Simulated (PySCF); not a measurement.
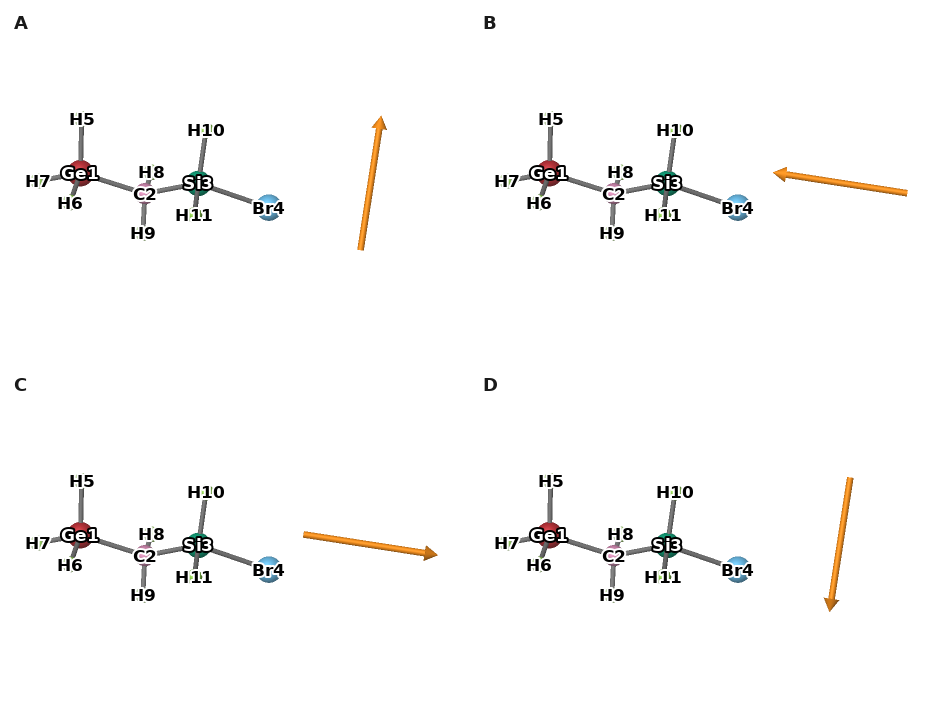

The same molecule four times, each with an arrow. Computed geometry: GFN2-xTB optimisation. No frequency run is at hand to confirm it as a minimum. Properties computed with CAM-B3LYP/def2-SVPD, gas phase (PySCF 2.14.0).

Which arrow points along the dipole moment, from the negative to the positive end?

B. The dipole moment is 1.81 D; it points from the side of Br4 to the side of H7 (the outermost atoms at the two ends).

The geometry is semi-empirical. Around Br, Ge, Si such bond lengths and angles can be off by a tenth of an ångström or more and by several degrees, and values that hang on the shape move with them.

The TDDFT CAM-B3LYP/def2-SVPD run behind this (11 atoms in its input) took 68 s on one thread of Intel Xeon at 2.5 GHz, with a peak memory of 0.78 GiB. The host was shared with other jobs.
